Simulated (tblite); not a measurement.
Run report: CH10Cl3FOSi5, geometry relaxation (part 1 of 2)

The run: geometry relaxation of CH10Cl3FOSi5. Method and program: GFN2-xTB geometry optimisation, gas phase (tblite 0.8.0).

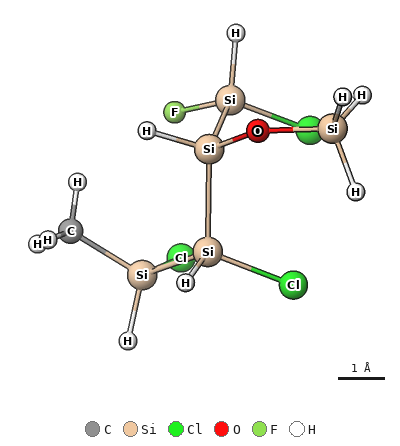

*The starting structure (ball-and-stick view, seen at a tilt).*

Bond lengths as drawn: Cl–Si 2.04 Å, C–H 1.09 to 1.11 Å, C–Si 1.84 Å, F–Si 1.61 Å, H–Si 1.47 to 1.50 Å, O–Si 1.66 to 1.67 Å and Si–Si 2.29 to 2.30 Å.

Input file
```
{"job": {"xc": "GFN2-xTB", "basis": "xTB", "kind": "relax"}, "charge": 0, "multiplicity": 1}
C     -3.184300     0.835100     0.284300
Si    -2.416400     0.557600    -1.369600
Cl    -1.802000     2.341200    -2.146300
Si    -0.678800    -0.921400    -1.214200
Cl     0.444500    -0.979500    -2.911300
Si     0.610900    -0.514700     0.634100
O      1.908100    -1.554500     0.748600
Si     3.341300    -1.909300    -0.012800
Si     1.243200     1.700200     0.550200
F     -0.075900     2.617300     0.686000
Cl     2.211500     2.145800    -1.192400
H     -2.503200     1.296800     0.996100
H     -4.064300     1.502900     0.207900
H     -3.540200    -0.100100     0.725500
H     -3.438100     0.032500    -2.298000
H     -1.237600    -2.304300    -1.057200
H     -0.230900    -0.732100     1.846200
H      4.098100    -0.660200    -0.170300
H      4.104200    -2.867700     0.816800
H      3.042800    -2.504600    -1.333100
H      2.158300     2.036000     1.671900
```

The first line tells a small driver script what to run in tblite; the rest is the geometry in Å.

Launched with:
```bash
OMP_NUM_THREADS=1 python <driver script> task.json out
```

Log
```
step      E/eV     max force
  0   -1050.96918    1.576
  1   -1051.06352    0.620
  2   -1051.11251    0.559
  3   -1051.15110    0.533
  4   -1051.19515    0.549
  5   -1051.23297    0.430
  6   -1051.26214    0.367
  7   -1051.28810    0.409
  8   -1051.30787    0.330
  9   -1051.32160    0.222
 10   -1051.32996    0.177
 11   -1051.33532    0.183
 12   -1051.34083    0.260
 13   -1051.34673    0.246
 14   -1051.35134    0.140
 15   -1051.35429    0.118
 16   -1051.35616    0.101
 17   -1051.35753    0.087
 18   -1051.35874    0.081
 19   -1051.35980    0.078
 20   -1051.36093    0.089
 21   -1051.36231    0.113
 22   -1051.36369    0.101
 23   -1051.36472    0.077
 24   -1051.36547    0.074
 25   -1051.36623    0.071
 26   -1051.36725    0.110
 27   -1051.36860    0.131
 28   -1051.37012    0.117
 29   -1051.37156    0.092
 30   -1051.37276    0.075
 31   -1051.37366    0.062
 32   -1051.37434    0.062
 33   -1051.37499    0.065
 34   -1051.37579    0.071
 35   -1051.37684    0.089
 36   -1051.37795    0.089
 37   -1051.37875    0.065
 38   -1051.37925    0.050
 39   -1051.37973    0.056
 40   -1051.38043    0.065
 41   -1051.38145    0.084
 42   -1051.38271    0.088
 43   -1051.38386    0.087
 44   -1051.38471    0.072
 45   -1051.38536    0.057
 46   -1051.38598    0.071
 47   -1051.38667    0.078
 48   -1051.38733    0.066
 49   -1051.38782    0.046
 50   -1051.38819    0.043
 51   -1051.38858    0.056
 52   -1051.38911    0.075
 53   -1051.38978    0.082
 54   -1051.39041    0.062
 55   -1051.39077    0.033
 56   -1051.39077    0.033
 57   -1051.39088    0.024
 58   -1051.39117    0.027
 59   -1051.39127    0.032
 60   -1051.39149    0.029
 61   -1051.39159    0.025
 62   -1051.39167    0.020
 63   -1051.39176    0.021
 64   -1051.39186    0.024
 65   -1051.39195    0.022
 66   -1051.39204    0.022
 67   -1051.39214    0.028
 68   -1051.39226    0.032
 69   -1051.39238    0.028
 70   -1051.39250    0.019
 71   -1051.39260    0.022
 72   -1051.39269    0.027
 73   -1051.39277    0.022
 74   -1051.39284    0.020
 75   -1051.39293    0.031
 76   -1051.39307    0.040
 77   -1051.39325    0.040
 78   -1051.39342    0.032
 79   -1051.39353    0.019
 80   -1051.39361    0.022
 81   -1051.39372    0.034
 82   -1051.39388    0.050
 83   -1051.39411    0.052
 84   -1051.39432    0.036
 85   -1051.39445    0.025
 86   -1051.39455    0.024
 87   -1051.39466    0.035
 88   -1051.39481    0.039
 89   -1051.39496    0.043
 90   -1051.39508    0.031
 91   -1051.39519    0.027
 92   -1051.39531    0.033
 93   -1051.39544    0.038
 94   -1051.39557    0.031
 95   -1051.39568    0.027
 96   -1051.39577    0.024
 97   -1051.39586    0.036
 98   -1051.39597    0.043
 99   -1051.39608    0.039
100   -1051.39620    0.029
101   -1051.39634    0.029
102   -1051.39649    0.035
103   -1051.39664    0.029
104   -1051.39674    0.021
105   -1051.39680    0.018
106   -1051.39685    0.017
107   -1051.39690    0.019
108   -1051.39696    0.023
109   -1051.39702    0.026
110   -1051.39708    0.022
111   -1051.39714    0.022
112   -1051.39719    0.020
113   -1051.39724    0.023
114   -1051.39729    0.025
115   -1051.39734    0.023
116   -1051.39739    0.019
117   -1051.39743    0.020
118   -1051.39748    0.025
119   -1051.39753    0.025
120   -1051.39757    0.016
121   -1051.39761    0.014
122   -1051.39764    0.016
123   -1051.39770    0.030
124   -1051.39780    0.042
125   -1051.39794    0.042
126   -1051.39807    0.023
127   -1051.39813    0.015
128   -1051.39816    0.014
129   -1051.39819    0.021
130   -1051.39824    0.025
131   -1051.39833    0.026
132   -1051.39844    0.024
133   -1051.39854    0.020
134   -1051.39861    0.016
135   -1051.39868    0.019
136   -1051.39875    0.020
137   -1051.39882    0.023
138   -1051.39889    0.022
139   -1051.39899    0.025
140   -1051.39912    0.030
141   -1051.39926    0.029
142   -1051.39939    0.026
143   -1051.39948    0.020
144   -1051.39954    0.020
145   -1051.39962    0.024
146   -1051.39970    0.027
147   -1051.39979    0.028
148   -1051.39987    0.018
149   -1051.39993    0.018
150   -1051.39999    0.020
151   -1051.40005    0.024
152   -1051.40012    0.020
153   -1051.40018    0.017
154   -1051.40024    0.020
155   -1051.40030    0.021
156   -1051.40039    0.024
157   -1051.40051    0.029
158   -1051.40059    0.020
159   -1051.40065    0.016
160   -1051.40069    0.015
161   -1051.40073    0.017
162   -1051.40078    0.017
163   -1051.40082    0.017
164   -1051.40087    0.021
165   -1051.40092    0.020
166   -1051.40098    0.026
167   -1051.40104    0.019
168   -1051.40109    0.012
169   -1051.40112    0.014
170   -1051.40116    0.017
171   -1051.40121    0.018
172   -1051.40125    0.013
173   -1051.40131    0.018
174   -1051.40137    0.025
175   -1051.40145    0.028
176   -1051.40156    0.027
177   -1051.40170    0.030
178   -1051.40182    0.027
179   -1051.40175    0.059
180   -1051.40203    0.029
181   -1051.40212    0.019
182   -1051.40230    0.021
183   -1051.40242    0.024
184   -1051.40257    0.029
185   -1051.40271    0.029
186   -1051.40282    0.037
187   -1051.40303    0.029
188   -1051.40324    0.027
189   -1051.40346    0.026
190   -1051.40359    0.020
191   -1051.40373    0.025
192   -1051.40385    0.026
193   -1051.40395    0.028
194   -1051.40406    0.025
195   -1051.40420    0.029
196   -1051.40431    0.039
197   -1051.40447    0.038
198   -1051.40463    0.030
199   -1051.40478    0.029
200   -1051.40488    0.030
201   -1051.40493    0.035
202   -1051.40503    0.031
203   -1051.40514    0.023
204   -1051.40534    0.030
205   -1051.40554    0.037
206   -1051.40567    0.029
207   -1051.40578    0.026
208   -1051.40588    0.033
209   -1051.40602    0.035
210   -1051.40625    0.049
211   -1051.40652    0.051
212   -1051.40664    0.057
213   -1051.40698    0.027
214   -1051.40714    0.029
215   -1051.40731    0.032
216   -1051.40751    0.028
217   -1051.40771    0.029
218   -1051.40791    0.032
219   -1051.40812    0.037
220   -1051.40836    0.047
221   -1051.40864    0.041
222   -1051.40887    0.031
223   -1051.40903    0.029
224   -1051.40918    0.038
225   -1051.40937    0.033
226   -1051.40972    0.031
227   -1051.40990    0.032
228   -1051.41003    0.025
229   -1051.41011    0.020
230   -1051.41019    0.021
231   -1051.41030    0.030
232   -1051.41044    0.042
233   -1051.41064    0.043
234   -1051.41078    0.032
235   -1051.41089    0.020
236   -1051.41098    0.021
237   -1051.41105    0.019
238   -1051.41110    0.015
239   -1051.41115    0.017
240   -1051.41122    0.020
241   -1051.41130    0.022
242   -1051.41138    0.018
243   -1051.41143    0.019
244   -1051.41147    0.017
245   -1051.41151    0.016
246   -1051.41155    0.016
247   -1051.41158    0.016
248   -1051.41161    0.010
249   -1051.41163    0.008
250   -1051.41164    0.009
251   -1051.41165    0.008
252   -1051.41166    0.007
253   -1051.41167    0.007
254   -1051.41168    0.010
255   -1051.41170    0.012
256   -1051.41173    0.013
257   -1051.41176    0.011
258   -1051.41178    0.011
259   -1051.41180    0.011
260   -1051.41182    0.010
261   -1051.41184    0.009
262   -1051.41185    0.009
263   -1051.41187    0.009
264   -1051.41189    0.011
265   -1051.41191    0.011
266   -1051.41193    0.009
267   -1051.41194    0.008
268   -1051.41196    0.012
269   -1051.41198    0.015
270   -1051.41201    0.015
271   -1051.41205    0.012
272   -1051.41208    0.014
273   -1051.41210    0.014
274   -1051.41213    0.010
275   -1051.41215    0.009
276   -1051.41216    0.010
277   -1051.41218    0.013
278   -1051.41221    0.017
279   -1051.41225    0.018
280   -1051.41230    0.016
281   -1051.41232    0.011
282   -1051.41234    0.010
283   -1051.41236    0.010
284   -1051.41238    0.011
285   -1051.41240    0.011
286   -1051.41243    0.009
287   -1051.41244    0.009
288   -1051.41246    0.011
289   -1051.41249    0.015
290   -1051.41252    0.013
291   -1051.41256    0.014
292   -1051.41259    0.015
293   -1051.41262    0.015
294   -1051.41265    0.016
295   -1051.41269    0.016
296   -1051.41274    0.013
297   -1051.41277    0.013
298   -1051.41280    0.013
299   -1051.41283    0.014
300   -1051.41286    0.014
301   -1051.41290    0.011
302   -1051.41294    0.012
303   -1051.41296    0.011
304   -1051.41299    0.011
305   -1051.41302    0.014
306   -1051.41306    0.020
307   -1051.41311    0.020
308   -1051.41315    0.016
309   -1051.41318    0.013
310   -1051.41322    0.017
311   -1051.41325    0.020
312   -1051.41328    0.018
313   -1051.41332    0.014
314   -1051.41336    0.013
315   -1051.41340    0.015
316   -1051.41344    0.017
317   -1051.41349    0.015
318   -1051.41354    0.016
319   -1051.41359    0.014
320   -1051.41364    0.020
321   -1051.41370    0.023
322   -1051.41376    0.022
323   -1051.41382    0.020
324   -1051.41388    0.017
325   -1051.41391    0.017
326   -1051.41396    0.017
327   -1051.41402    0.024
328   -1051.41407    0.024
329   -1051.41412    0.016
330   -1051.41416    0.012
331   -1051.41418    0.014
332   -1051.41421    0.016
333   -1051.41424    0.015
334   -1051.41427    0.016
335   -1051.41429    0.010
336   -1051.41430    0.009
337   -1051.41432    0.014
338   -1051.41435    0.021
339   -1051.41439    0.021
340   -1051.41442    0.018
341   -1051.41445    0.016
342   -1051.41447    0.015
343   -1051.41450    0.013
344   -1051.41452    0.012
345   -1051.41454    0.010
346   -1051.41456    0.011
347   -1051.41458    0.014
348   -1051.41460    0.015
349   -1051.41464    0.015
350   -1051.41468    0.016
351   -1051.41472    0.013
352   -1051.41476    0.018
353   -1051.41481    0.022
354   -1051.41486    0.021
355   -1051.41493    0.021
356   -1051.41501    0.018
357   -1051.41509    0.021
358   -1051.41520    0.030
359   -1051.41530    0.032
360   -1051.41541    0.029
361   -1051.41550    0.023
362   -1051.41562    0.028
363   -1051.41572    0.038
364   -1051.41584    0.031
365   -1051.41595    0.024
366   -1051.41604    0.018
367   -1051.41611    0.021
368   -1051.41615    0.041
369   -1051.41624    0.027
370   -1051.41632    0.019
371   -1051.41641    0.023
372   -1051.41648    0.030
373   -1051.41660    0.031
374   -1051.41674    0.030
375   -1051.41688    0.028
376   -1051.41695    0.043
377   -1051.41709    0.027
378   -1051.41719    0.024
379   -1051.41741    0.035
380   -1051.41755    0.037
381   -1051.41786    0.042
382   -1051.41825    0.047
383   -1051.41846    0.042
384   -1051.41863    0.067
385   -1051.41896    0.047
386   -1051.41935    0.030
387   -1051.41986    0.038
388   -1051.42046    0.056
389   -1051.42107    0.049
390   -1051.42122    0.085
391   -1051.42176    0.051
392   -1051.42209    0.043
393   -1051.42263    0.049
394   -1051.42339    0.050
395   -1051.42390    0.052
396   -1051.42467    0.052
397   -1051.42553    0.059
398   -1051.42611    0.061
399   -1051.42664    0.109
400   -1051.42755    0.084
401   -1051.42843    0.066
402   -1051.42958    0.057
403   -1051.43001    0.051
404   -1051.43061    0.047
405   -1051.43105    0.062
406   -1051.43157    0.057
407   -1051.43223    0.065
408   -1051.43310    0.073
409   -1051.43380    0.093
410   -1051.43381    0.128
411   -1051.43545    0.066
412   -1051.43614    0.059
413   -1051.43714    0.060
414   -1051.43791    0.070
415   -1051.43884    0.067
416   -1051.43907    0.107
417   -1051.44015    0.069
418   -1051.44066    0.055
419   -1051.44160    0.058
420   -1051.44228    0.055
421   -1051.44302    0.056
422   -1051.44360    0.062
423   -1051.44428    0.046
424   -1051.44534    0.050
425   -1051.44647    0.053
426   -1051.44717    0.086
427   -1051.44698    0.081
428   -1051.44782    0.045
429   -1051.44804    0.042
430   -1051.44857    0.040
431   -1051.44916    0.046
432   -1051.44981    0.054
433   -1051.45034    0.047
434   -1051.45071    0.045
435   -1051.45096    0.041
436   -1051.45124    0.038
437   -1051.45159    0.039
438   -1051.45190    0.034
439   -1051.45217    0.033
440   -1051.45253    0.031
441   -1051.45290    0.039
442   -1051.45336    0.046
443   -1051.45383    0.042
444   -1051.45425    0.038
445   -1051.45458    0.053
446   -1051.45479    0.047
447   -1051.45507    0.034
448   -1051.45532    0.036
449   -1051.45554    0.042
450   -1051.45573    0.036
451   -1051.45588    0.031
452   -1051.45597    0.021
453   -1051.45603    0.019
454   -1051.45607    0.018
455   -1051.45612    0.021
456   -1051.45619    0.027
457   -1051.45628    0.024
458   -1051.45636    0.021
459   -1051.45640    0.013
460   -1051.45643    0.014
461   -1051.45646    0.018
462   -1051.45650    0.018
463   -1051.45655    0.023
464   -1051.45660    0.021
465   -1051.45664    0.016
466   -1051.45668    0.016
467   -1051.45673    0.023
468   -1051.45680    0.027
469   -1051.45687    0.023
470   -1051.45691    0.013
471   -1051.45693    0.009
472   -1051.45695    0.010
473   -1051.45698    0.012
474   -1051.45700    0.014
475   -1051.45703    0.015
476   -1051.45705    0.014
477   -1051.45707    0.010
478   -1051.45709    0.011
479   -1051.45710    0.010
480   -1051.45711    0.007
481   -1051.45712    0.009
482   -1051.45713    0.010
483   -1051.45714    0.010
484   -1051.45715    0.008
485   -1051.45715    0.005
486   -1051.45716    0.005
487   -1051.45717    0.007
488   -1051.45718    0.009
489   -1051.45719    0.008
490   -1051.45720    0.008
491   -1051.45721    0.008
492   -1051.45722    0.008
493   -1051.45723    0.008
494   -1051.45725    0.007
495   -1051.45727    0.008
496   -1051.45728    0.008
497   -1051.45729    0.008
498   -1051.45730    0.007
499   -1051.45731    0.007
500   -1051.45732    0.010
501   -1051.45733    0.011
502   -1051.45735    0.008
503   -1051.45736    0.009
504   -1051.45737    0.007
505   -1051.45738    0.006
506   -1051.45739    0.006
507   -1051.45740    0.006
508   -1051.45740    0.006
509   -1051.45741    0.007
510   -1051.45742    0.005
511   -1051.45742    0.005
512   -1051.45743    0.004
513   -1051.45743    0.005
514   -1051.45743    0.004
515   -1051.45743    0.003
```

Trajectory as extended XYZ (Å, eV, eV/Å), 12 frames, from step=0 to step=515
```
21
Properties=species:S:1:pos:R:3:forces:R:3 step=0 energy=-1050.96918
C    -3.1843    0.8351    0.2843   -1.0670   0.3790   1.0960
Si   -2.4164    0.5576   -1.3696    0.1540   0.1030  -1.4300
Cl   -1.8020    2.3412   -2.1463   -0.1180  -0.1490   0.0660
Si   -0.6788   -0.9214   -1.2142    0.0820  -0.9840  -0.1660
Cl    0.4445   -0.9795   -2.9113   -0.0870  -0.0200   0.0410
Si    0.6109   -0.5147    0.6341    0.4420  -0.2900   0.3660
O     1.9081   -1.5545    0.7486   -0.0880   0.5820  -0.3460
Si    3.3413   -1.9093   -0.0128   -0.1850  -0.1170   0.0210
Si    1.2432    1.7002    0.5502    1.0510  -0.3660   0.2490
F    -0.0759    2.6173    0.6860    0.1530   0.0130   0.0400
Cl    2.2115    2.1458   -1.1924   -0.3210   0.0700   0.3850
H    -2.5032    1.2968    0.9961   -0.0190  -0.0210  -0.0410
H    -4.0643    1.5029    0.2079    0.4490  -0.3310   0.0820
H    -3.5402   -0.1001    0.7255    0.1000   0.2070  -0.0790
H    -3.4381    0.0325   -2.2980   -0.0450   0.1490   0.0520
H    -1.2376   -2.3043   -1.0572    0.0360   0.2640  -0.2260
H    -0.2309   -0.7321    1.8462    0.4070  -0.1600  -0.1090
H     4.0981   -0.6602   -0.1703   -0.1330  -0.0670   0.0580
H     4.1042   -2.8677    0.8168   -0.3900   0.2490  -0.0340
H     3.0428   -2.5046   -1.3331   -0.0450   0.1400   0.3230
H     2.1583    2.0360    1.6719   -0.3750   0.3500  -0.3480
21
Properties=species:S:1:pos:R:3:forces:R:3 step=46 energy=-1051.38598
C    -3.2402    0.8612    0.2327   -0.0110   0.0070   0.0210
Si   -2.5260    0.5111   -1.4946    0.0420  -0.0520   0.0240
Cl   -1.8935    2.2593   -2.3044    0.0050   0.0110   0.0130
Si   -0.7550   -0.9915   -1.1951   -0.0080   0.0420  -0.0460
Cl    0.3717   -1.1110   -2.8983   -0.0240  -0.0080   0.0300
Si    0.6692   -0.4575    0.5997    0.0040   0.0300  -0.0420
O     1.9893   -1.4006    0.4984    0.0050   0.0080   0.0070
Si    3.4035   -1.9721   -0.0625    0.0170   0.0080   0.0060
Si    1.3784    1.7396    0.7065    0.0030  -0.0070  -0.0030
F     0.0062    2.5574    0.9983    0.0010  -0.0350   0.0060
Cl    2.0648    2.4636   -1.0497   -0.0210  -0.0160   0.0480
H    -2.5051    1.3370    0.8756    0.0230   0.0250  -0.0100
H    -4.1022    1.5194    0.1905   -0.0140   0.0230  -0.0250
H    -3.5561   -0.0541    0.7223   -0.0050  -0.0250  -0.0080
H    -3.6213    0.0688   -2.3685   -0.0050  -0.0150   0.0010
H    -1.3148   -2.3535   -1.0774   -0.0090  -0.0040  -0.0020
H     0.1066   -0.8879    1.8933   -0.0090   0.0150  -0.0010
H     4.2899   -0.8236   -0.2392    0.0140   0.0130  -0.0060
H     3.8516   -2.8675    0.9981    0.0130  -0.0230  -0.0030
H     3.1362   -2.6549   -1.3239   -0.0240  -0.0050   0.0090
H     2.2377    2.2737    1.7609    0.0030   0.0070  -0.0200
```

The GFN2-xTB geometry optimisation behind this (21 atoms in its input) needed 17 s of wall time on one thread of AMD EPYC 7B13. The host was shared with other jobs.
